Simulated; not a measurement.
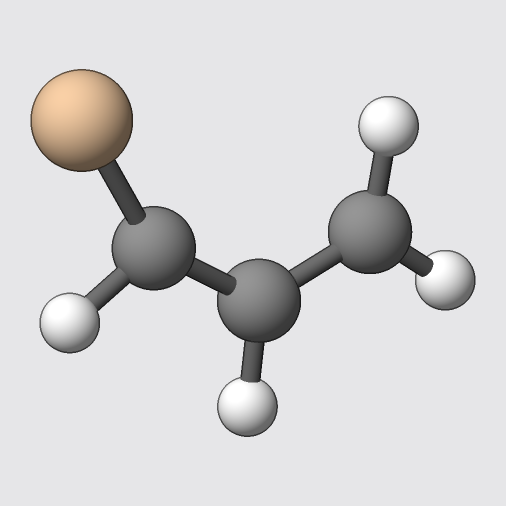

The picture comes from a calculation with the program.

Rendered structure (ball-and-stick style). Every bond is drawn as one stick, whatever its order. Colours: carbon grey, silicon light orange, hydrogen white.

Describe the molecule.

Formula C₃H₄Si. This geometry has Cs symmetry. All atoms lie on one plane. Coordination, clear cases only: 2 C trigonal planar.

Timing: the run behind this (8 atoms in its input) needed 5 s (wall time) on 2 threads of AMD EPYC 7B13. The host was shared with other jobs. The program was a development build.
